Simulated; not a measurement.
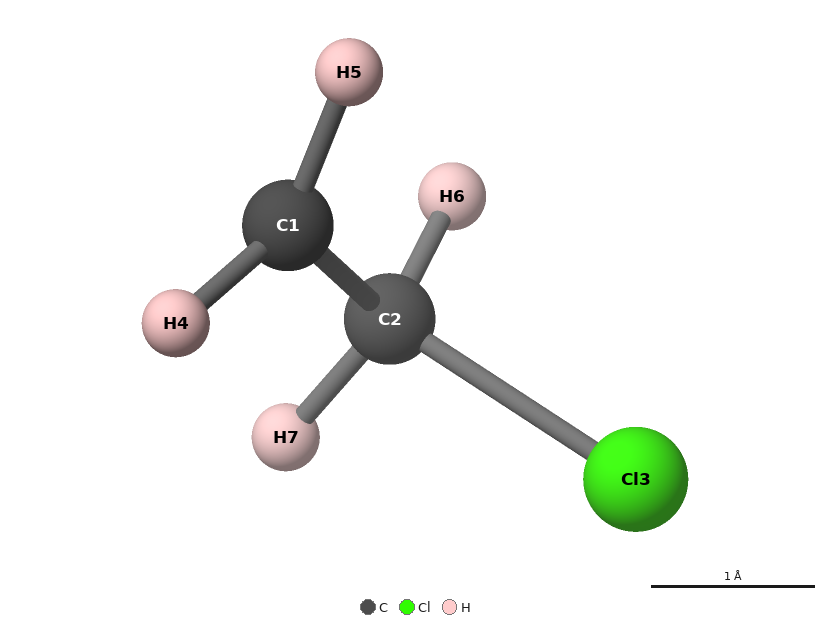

Atoms carry their numbers in the input. Charge 0, doublet. The geometry was computed by an optimisation with PBE-D4/def2-SVP. No frequency run is at hand to confirm it as a minimum.

Which atoms are bonded, and how long are the bonds?

```tsv
bond	length (Å)
C1–C2	1.464
C1–H4	1.101
C1–H5	1.101
C2–Cl3	1.873
C2–H6	1.105
C2–H7	1.105
```

The calculation behind this (7 atoms in its input) took 11 s (wall time) on 2 threads of Arm Neoverse V2. The host was shared, and the program was a development build.
